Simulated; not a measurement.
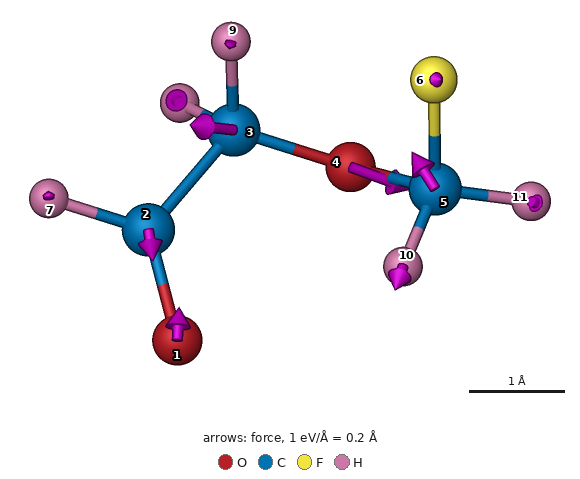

Starting geometry of C3H5FO2 (coarse preliminary run) with the computed forces as purple arrows. A ball-and-stick model, seen at a tilt.

The start comes from a force field.

Method: RKS PBE-D4/def2-SVP. (force threshold 0.03 eV/Å; at most 200 steps)

What follows when this structure is relaxed?

Answer. It isn't relaxed: the largest force vector, on an O atom, is 3.71 eV/Å. The final displacements have little in common with the starting forces (cosine between the two patterns 0.15). The F atom moves most after the best rigid fit: 0.35 Å. By element the largest moves are F 0.35 Å, H 0.30 Å, O 0.11 Å, C 0.10 Å. Near-neighbour distances that change, for instance: C–O 1.326 → 1.409 Å, C–H 1.074 → 1.113 Å, C–O 1.239 → 1.213 Å, C–C 1.545 → 1.519 Å. Bond angles that change, for instance: O–C–H 113.1° → 107.7°, O–C–H 116.9° → 121.9°, O–C–F 106.2° → 110.9°. After 8 accepted moves (13 points after the start) the energy has fallen by 35.0 kJ/mol. Largest force component: 3.5 eV/Å at the start, 0.014 eV/Å at the end. The line search rejected the trial steps at points 3, 6, 9, 10, 12 of the run, counted from 0.

A run of the calculation behind this (11 atoms in its input) needed 17 s on 4 threads of Arm Neoverse V1. Launch command: `dft run in.yaml --threads 4 --pin off --events-out ev --progress --plain --max-ram 10444MiB`. The host was shared with other jobs. The program was a development build.
